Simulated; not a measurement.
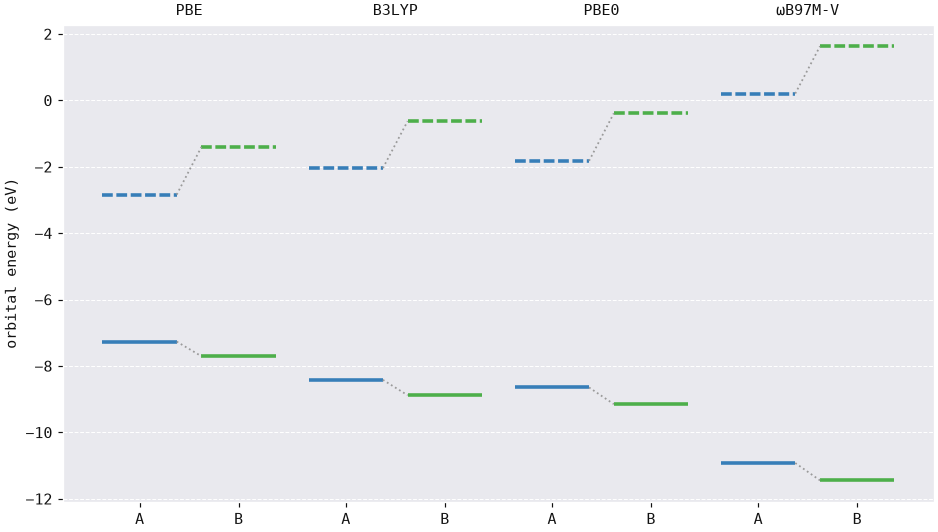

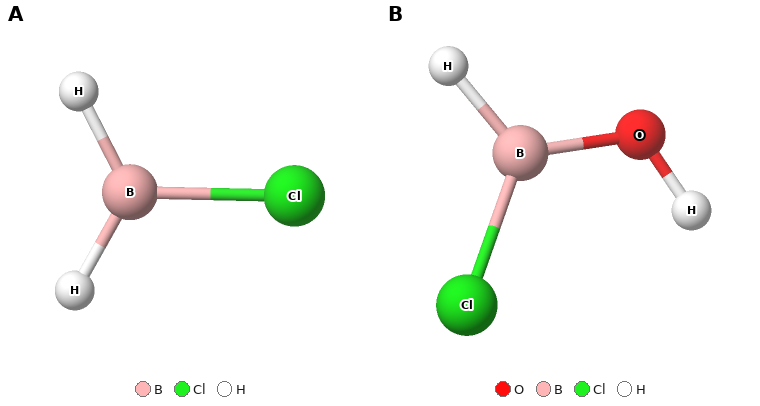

One change: A, BH₂Cl (SMILES BCl), becomes B, BH₂OCl (SMILES OBCl). H on B is replaced by OH. HOMO (solid) and LUMO (dashed) computed in def2-TZVPP at PBE0-D4/def2-TZVP geometries, both minima by their frequencies, gas phase. Empty levels above zero depend strongly on the basis.

What does the change do to HOMO and LUMO?

PBE: the HOMO falls by 0.44 eV, the LUMO rises by 1.44 eV, and the separation goes from 4.43 to 6.31 eV. B3LYP: the HOMO falls by 0.46 eV, the LUMO rises by 1.42 eV, and the separation goes from 6.38 to 8.26 eV. PBE0: the HOMO falls by 0.50 eV, the LUMO rises by 1.43 eV, and the separation goes from 6.83 to 8.76 eV. ωB97M-V: the HOMO falls by 0.52 eV, the LUMO rises by 1.43 eV, and the separation goes from 11.13 to 13.08 eV.

Do the functionals agree on the effect?

They agree on the direction for both levels; the HOMO shift lies between −0.52 and −0.44 eV and the LUMO shift between 1.42 and 1.44 eV, while the separations themselves differ by up to 6.8 eV between functionals.
